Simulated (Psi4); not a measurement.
Property calculation of Si₂H₆O₂

Si₂H₆O₂, SMILES O[SiH2][SiH2]O, computed with SCAN/cc-pVTZ, RKS (Psi4 1.11).

The geometry comes from this level: PBE0-D4/def2-TZVP.

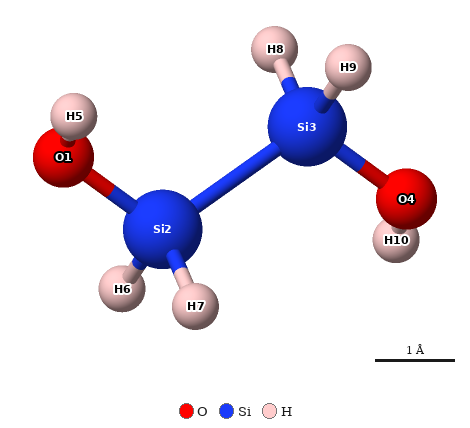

The input geometry (ball-and-stick view, seen at a tilt; atoms are numbered from 1 in the order of the input).

**Results in brief**

```csv
quantity,value
outcome,converged
total energy,−733.178956 hartree
basis functions,212
HOMO,−6.44 eV
LUMO,−1.38 eV
dipole moment,0.00 D
hardware,"1 thread of AMD EPYC (Zen 5), 16 GiB of memory available, shared host"
wall time,52 s
peak memory,1.4 GiB
```

**The input (h6o2si2.py)**
```python
import psi4

psi4.set_memory('1600 MB')
psi4.set_num_threads(1)
psi4.core.set_output_file('output.dat', False)

molecule = psi4.geometry("""
O     -1.93375674     3.56723601     1.94452818
Si     0.21599570     1.29635212     1.81357016
Si    -0.28081330    -1.27291952    -1.79089345
O      1.86553763    -3.54701594    -1.91788304
H     -1.91485948     4.81029785     0.62890085
H     -0.14947734    -0.21335008     4.15569672
H      2.83137665     2.35592156     1.86383688
H     -2.89789501    -2.32814259    -1.84342783
H      0.08976199     0.23489296    -4.13339795
H      1.84380578    -4.78875497    -0.60093291
units au
symmetry c1
""")

options = {'basis': 'cc-pVTZ', 'reference': 'rks', 'puream': True, 'scf_type': 'df', 'dft_radial_points': 99, 'dft_spherical_points': 590}
psi4.set_options(options)

e, wfn = psi4.energy("scan", return_wfn=True)
psi4.oeprop(wfn, "DIPOLE", "QUADRUPOLE", "MULLIKEN_CHARGES", "LOWDIN_CHARGES")
print(f'scan energy: {e:.10f} Eh')
for k, v in sorted(psi4.core.scalar_variables().items()):
    print(f'{k:45s} {v:18.10f}')
```

Launch command:
```bash
python h6o2si2.py
```

**What the program printed**
```
=> Loading Basis Set <=

    Name: CC-PVTZ
    Role: ORBITAL
    Keyword: BASIS

         ---------------------------------------------------------
                                   SCF
                              RKS Reference
                        1 Threads,   1525 MiB Core
         ---------------------------------------------------------

  ==> Geometry <==

    Molecular point group: c1
    Full point group: C1

    Geometry (in Bohr), charge = 0, multiplicity = 1:

       Center              X                  Y                   Z               Mass
    ------------   -----------------  -----------------  -----------------  -----------------
         O           -1.900738691489     3.556060325330     1.932486126882    15.994914619570
         SI           0.249013748511     1.285176435330     1.801528106882    27.976926534650
         SI          -0.247795251489    -1.284095204670    -1.802935503118    27.976926534650
         O            1.898555678511    -3.558191624670    -1.929925093118    15.994914619570
         H           -1.881841431489     4.799122165330     0.616858796882     1.007825032230
         H           -0.116459291489    -0.224525764670     4.143654666882     1.007825032230
         H            2.864394698511     2.344745875330     1.851794826882     1.007825032230
         H           -2.864876961489    -2.339318274670    -1.855469883118     1.007825032230
         H            0.122780038511     0.223717275330    -4.145440003118     1.007825032230
         H            1.876823828511    -4.799930654670    -0.612974963118     1.007825032230

  Running in c1 symmetry.

  Rotational constants: A =      0.39339  B =      0.06599  C =      0.05925 [cm^-1]
  Rotational constants: A =  11793.67412  B =   1978.47046  C =   1776.20187 [MHz]
  Nuclear repulsion =  221.901739876423136

  Charge       = 0
  Multiplicity = 1
  Electrons    = 50
  Nalpha       = 25
  Nbeta        = 25

  ==> Algorithm <==

  SCF Algorithm Type is DF.
  DIIS enabled.
  MOM disabled.
  Fractional occupation disabled.
  Guess Type is SAD.
  Energy threshold   = 1.00e-06
  Density threshold  = 1.00e-06
  Integral threshold = 1.00e-12

  ==> Primary Basis <==

  Basis Set: CC-PVTZ
    Blend: CC-PVTZ
    Number of shells: 80
    Number of basis functions: 212
    Number of Cartesian functions: 238
    Spherical Harmonics?: true
    Max angular momentum: 3

  ==> DFT Potential <==

   => LibXC <=

    Version 7.1.2

   => Composite Functional: SCAN <=

    Deriv               =              1
    GGA                 =           TRUE
    Meta                =           TRUE

    Exchange Hybrid     =          FALSE
    MP2 Hybrid          =          FALSE

   => Exchange Functionals <=

    1.0000   XC_MGGA_X_SCAN

   => Correlation Functionals <=

    1.0000   XC_MGGA_C_SCAN

   => LibXC Density Thresholds  <==

    XC_MGGA_C_SCAN:  1.00E-15
    XC_MGGA_X_SCAN:  1.00E-15

   => Molecular Quadrature <=

    Radial Scheme          =       TREUTLER
    Pruning Scheme         =           NONE
    Nuclear Scheme         =       TREUTLER

    Blocking Scheme        =         OCTREE
    BS radius alpha        =              1
    Pruning alpha          =              1
    Radial Points          =             99
    Spherical Points       =            590
    Total Points           =         554255
    Total Blocks           =           3914
    Max Points             =            256
    Max Functions          =            204
    Weights Tolerance      =       1.00E-15

   => Loading Basis Set <=

    Name: (CC-PVTZ AUX)
    Role: JKFIT
    Keyword: DF_BASIS_SCF

  ==> Integral Setup <==

  DFHelper Memory: AOs need 0.190 GiB; user supplied 0.190 GiB.
  SCF_SUBTYPE=INCORE selected. In-core MEM_DF algorithm will be used.
  Using in-core AOs.

  ==> MemDFJK: Density-Fitted J/K Matrices <==

    J tasked:                   Yes
    K tasked:                    No
    wK tasked:                   No
    Memory [MiB]:               194
    Algorithm:                 Core
    Schwarz Cutoff:           1E-12
    Mask sparsity (%):       8.5440
    Fitting Condition:        1E-10

   => Auxiliary Basis Set <=

  Basis Set: (CC-PVTZ AUX)
    Blend: CC-PVTZ-JKFIT
    Number of shells: 184
    Number of basis functions: 580
    Number of Cartesian functions: 692
    Spherical Harmonics?: true
    Max angular momentum: 4

  Cached 14.3% of DFT collocation blocks in 0.821 [GiB].

  Minimum eigenvalue in the overlap matrix is 1.7577354085E-03.
  Reciprocal condition number of the overlap matrix is 3.1210992278E-04.
    Using symmetric orthogonalization.

  ==> Pre-Iterations <==

  SCF Guess: Superposition of Atomic Densities via on-the-fly atomic UHF (no occupation information).

   -------------------------
    Irrep   Nso     Nmo
   -------------------------
     A        212     212
   -------------------------
    Total     212     212
   -------------------------

  ==> Iterations <==

                           Total Energy        Delta E     RMS |[F,P]|

   @DF-RKS iter SAD:  -732.53394759708669   -7.32534e+02   0.00000e+00
   @DF-RKS iter   1:  -732.79329617456597   -2.59349e-01   4.96238e-03 DIIS/ADIIS
   @DF-RKS iter   2:  -731.74180558013938    1.05149e+00   8.90722e-03 DIIS/ADIIS
   @DF-RKS iter   3:  -733.15811767049797   -1.41631e+00   9.58341e-04 DIIS/ADIIS
   @DF-RKS iter   4:  -733.17690017045697   -1.87825e-02   2.86100e-04 DIIS/ADIIS
   @DF-RKS iter   5:  -733.17884408372004   -1.94391e-03   6.40308e-05 DIIS
   @DF-RKS iter   6:  -733.17895126338908   -1.07180e-04   1.37853e-05 DIIS
   @DF-RKS iter   7:  -733.17895579879894   -4.53541e-06   2.40707e-06 DIIS
   @DF-RKS iter   8:  -733.17895595109167   -1.52293e-07   5.18148e-07 DIIS
  Energy and wave function converged.

  ==> Post-Iterations <==

   Electrons on quadrature grid:
      Ntotal   =   49.9999987472 ; deviation = -1.253e-06

    Orbital Energies [Eh]
    ---------------------

    Doubly Occupied:

       1A    -65.866899     2A    -65.866885     3A    -18.955540
       4A    -18.955472     5A     -5.215861     6A     -5.215793
       7A     -3.559752     8A     -3.559718     9A     -3.558044
      10A     -3.558013    11A     -3.557860    12A     -3.557425
      13A     -0.976315    14A     -0.975792    15A     -0.545825
      16A     -0.522115    17A     -0.449902    18A     -0.416348
      19A     -0.360855    20A     -0.346383    21A     -0.339232
      22A     -0.328582    23A     -0.293017    24A     -0.292478
      25A     -0.236692

    Virtual:

      26A     -0.050865    27A      0.003672    28A      0.025794
      29A      0.040724    30A      0.054511    31A      0.074519
      32A      0.074736    33A      0.096639    34A      0.104585
      35A      0.165242    36A      0.190868    37A      0.202010
      38A      0.214732    39A      0.224711    40A      0.237025
      41A      0.254097    42A      0.302366    43A      0.320827
      44A      0.327621    45A      0.337866    46A      0.342804
      47A      0.366169    48A      0.368969    49A      0.386767
      50A      0.394461    51A      0.435996    52A      0.454731
      53A      0.481945    54A      0.497242    55A      0.512567
      56A      0.573029    57A      0.620411    58A      0.625387
      59A      0.626348    60A      0.676315    61A      0.678618
      62A      0.711713    63A      0.717150    64A      0.746130
      65A      0.760746    66A      0.764231    67A      0.782238
      68A      0.791263    69A      0.804933    70A      0.841890
      71A      0.869109    72A      0.902749    73A      0.931854
      74A      0.937086    75A      0.962810    76A      0.968970
      77A      1.005814    78A      1.008756    79A      1.046288
      80A      1.065859    81A      1.072362    82A      1.084692
      83A      1.120432    84A      1.157289    85A      1.169708
      86A      1.192257    87A      1.203304    88A      1.257089
      89A      1.263108    90A      1.280159    91A      1.302807
      92A      1.316160    93A      1.337893    94A      1.342516
      95A      1.386398    96A      1.418559    97A      1.438575
      98A      1.461455    99A      1.462421   100A      1.484383
     101A      1.497667   102A      1.499876   103A      1.532382
     104A      1.598438   105A      1.616210   106A      1.630578
     107A      1.665849   108A      1.680642   109A      1.868547
     110A      1.922060   111A      1.977322   112A      1.995201
     113A      2.032165   114A      2.059689   115A      2.165588
     116A      2.169245   117A      2.194376   118A      2.284489
     119A      2.296762   120A      2.347709   121A      2.412774
     122A      2.454770   123A      2.489972   124A      2.662200
     125A      2.700608   126A      2.770608   127A      2.806923
     128A      2.935622   129A      3.058713   130A      3.097424
     131A      3.273249   132A      3.306059   133A      3.331839
     134A      3.353953   135A      3.358839   136A      3.361329
     137A      3.377816   138A      3.382762   139A      3.404671
     140A      3.431215   141A      3.469256   142A      3.482303
     143A      3.523559   144A      3.548982   145A      3.597292
     146A      3.610866   147A      3.626420   148A      3.648078
     149A      3.666601   150A      3.675275   151A      3.695096
     152A      3.722693   153A      3.732890   154A      3.757575
     155A      3.865549   156A      3.869925   157A      3.887086
     158A      3.891345   159A      3.921820   160A      3.944639
     161A      3.975223   162A      3.984816   163A      4.039263
     164A      4.069069   165A      4.071985   166A      4.103107
     167A      4.117278   168A      4.155453   169A      4.160216
     170A      4.220002   171A      4.237911   172A      4.278487
     173A      4.281551   174A      4.312472   175A      4.342566
     176A      4.376717   177A      4.510753   178A      4.519684
     179A      4.704375   180A      4.720182   181A      4.768184
     182A      4.772971   183A      5.103922   184A      5.144804
     185A      5.230670   186A      5.268805   187A      5.325486
     188A      5.341534   189A      5.408889   190A      5.437458
     191A      5.592151   192A      5.603744   193A      5.619690
     194A      5.624865   195A      6.517573   196A      6.537099
     197A      6.634242   198A      6.641254   199A      6.666952
     200A      6.692965   201A      6.723661   202A      6.746366
     203A      6.855449   204A      6.856957   205A      6.872992
     206A      6.877993   207A      7.176839   208A      7.203917
     209A      7.356000   210A      7.378752   211A     11.283847
     212A     11.324346

    Final Occupation by Irrep:
              A
    DOCC [    25 ]
    NA   [    25 ]
    NB   [    25 ]

  @DF-RKS Final Energy:  -733.17895595109167

   => Energetics <=

    Nuclear Repulsion Energy =            221.9017398764231359
    One-Electron Energy =               -1455.9155313147020934
    Two-Electron Energy =                 562.1995500124149885
    DFT Exchange-Correlation Energy =     -61.3647145252276900
    Empirical Dispersion Energy =           0.0000000000000000
    VV10 Nonlocal Energy =                  0.0000000000000000
    Total Energy =                       -733.1789559510916661

Computation Completed

Properties will be evaluated at   0.000000,   0.000000,   0.000000 [a0]

Properties computed using the SCF density matrix

 Multipole Moments:

 ------------------------------------------------------------------------------------
     Multipole            Electronic (a.u.)      Nuclear  (a.u.)        Total (a.u.)
 ------------------------------------------------------------------------------------

 L = 1.  Multiply by 2.5417464519 to convert [e a0] to [Debye]
 Dipole X            :         -0.0012708            0.0004157           -0.0008550
 Dipole Y            :         -0.0011987            0.0018975            0.0006987
 Dipole Z            :          0.0007526           -0.0007918           -0.0000392
 Magnitude           :                                                    0.0011049

 ------------------------------------------------------------------------------------

	total time  =         50 seconds =       0.83 minutes

Properties will be evaluated at   0.000000,   0.000000,   0.000000 [a0]
OEProp: No title given, name of density matrix used for the following properties is 'SCF density'

 Multipole Moments:

 ------------------------------------------------------------------------------------
     Multipole            Electronic (a.u.)      Nuclear  (a.u.)        Total (a.u.)
 ------------------------------------------------------------------------------------

 L = 1.  Multiply by 2.5417464519 to convert [e a0] to [Debye]
 Dipole X            :         -0.0012708            0.0004157           -0.0008550
 Dipole Y            :         -0.0011987            0.0018975            0.0006987
 Dipole Z            :          0.0007526           -0.0007918           -0.0000392
 Magnitude           :                                                    0.0011049

 L = 2.  Multiply by 1.3450342976 to convert [e a0^2] to [Debye ang]
 Quadrupole XX       :       -115.1738445           82.9710241          -32.2028204
 Quadrupole XY       :        103.2366551         -103.7495191           -0.5128640
 Quadrupole XZ       :         41.0927288          -38.8455301            2.2471987
 Quadrupole YY       :       -330.8249905          305.8000592          -25.0249313
 Quadrupole YZ       :       -191.6702413          187.4659338           -4.2043075
 Quadrupole ZZ       :       -225.7068353          192.6007397          -33.1060956
 Traceless XX        :        108.7280456         -110.8195836           -2.0915380
 Traceless YY        :       -106.9231004          112.0094515            5.0863511
 Traceless ZZ        :         -1.8049452           -1.1898680           -2.9948131

 ------------------------------------------------------------------------------------
  Mulliken Charges: (a.u.)
   Center  Symbol    Alpha    Beta     Spin     Total
       1     O     4.18577  4.18577  0.00000 -0.37154
       2    SI     6.86099  6.86099  0.00000  0.27802
       3    SI     6.86103  6.86103  0.00000  0.27795
       4     O     4.18581  4.18581  0.00000 -0.37163
       5     H     0.39398  0.39398  0.00000  0.21204
       6     H     0.52377  0.52377  0.00000 -0.04755
       7     H     0.53548  0.53548  0.00000 -0.07097
       8     H     0.53548  0.53548  0.00000 -0.07096
       9     H     0.52372  0.52372  0.00000 -0.04745
      10     H     0.39395  0.39395  0.00000  0.21209

   Total alpha = 25.00000, Total beta = 25.00000, Total charge = -0.00000

  Lowdin Charges: (a.u.)
   Center  Symbol    Alpha    Beta     Spin     Total
       1     O     3.85170  3.85170  0.00000  0.29661
       2    SI     6.92977  6.92977  0.00000  0.14047
       3    SI     6.92978  6.92978  0.00000  0.14044
       4     O     3.85173  3.85173  0.00000  0.29653
       5     H     0.59691  0.59691  0.00000 -0.19382
       6     H     0.55835  0.55835  0.00000 -0.11669
       7     H     0.56329  0.56329  0.00000 -0.12658
       8     H     0.56328  0.56328  0.00000 -0.12657
       9     H     0.55834  0.55834  0.00000 -0.11668
      10     H     0.59686  0.59686  0.00000 -0.19372

  Total alpha = 25.00000, Total beta = 25.00000, Total charge =  0.00000
```

**Standard output**
```
scan energy: -733.1789559511 Eh
CURRENT ENERGY                                   -733.1789559511
CURRENT REFERENCE ENERGY                         -733.1789559511
DD SOLVATION ENERGY                                 0.0000000000
DFT FUNCTIONAL TOTAL ENERGY                      -733.1789559511
DFT TOTAL ENERGY                                 -733.1789559511
DFT VV10 ENERGY                                     0.0000000000
DFT XC ENERGY                                     -61.3647145252
GRID ELECTRONS ALPHA                               24.9999993736
GRID ELECTRONS BETA                                24.9999993736
GRID ELECTRONS TOTAL                               49.9999987472
NUCLEAR REPULSION ENERGY                          221.9017398764
ONE-ELECTRON ENERGY                             -1455.9155313147
PCM POLARIZATION ENERGY                             0.0000000000
PE ENERGY                                           0.0000000000
SCF ITERATION ENERGY                             -733.1789559511
SCF ITERATIONS                                      8.0000000000
SCF TOTAL ENERGY                                 -733.1789559511
TWO-ELECTRON ENERGY                               562.1995500124
XC GRID RADIAL POINTS                              99.0000000000
XC GRID SPHERICAL POINTS                          590.0000000000
XC GRID TOTAL POINTS                           554255.0000000000
```

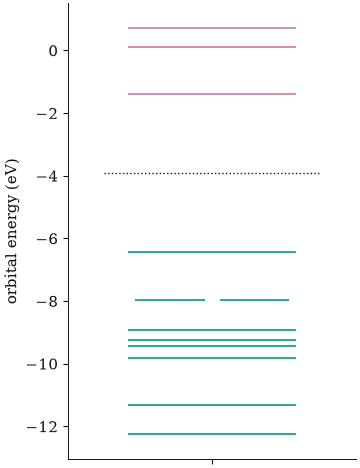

Orbital energies near the frontier; the dotted line parts filled from empty levels, and levels within 0.02 eV of each other stand side by side. Highest filled −6.44 eV, lowest empty −1.38 eV, 5.06 eV apart.
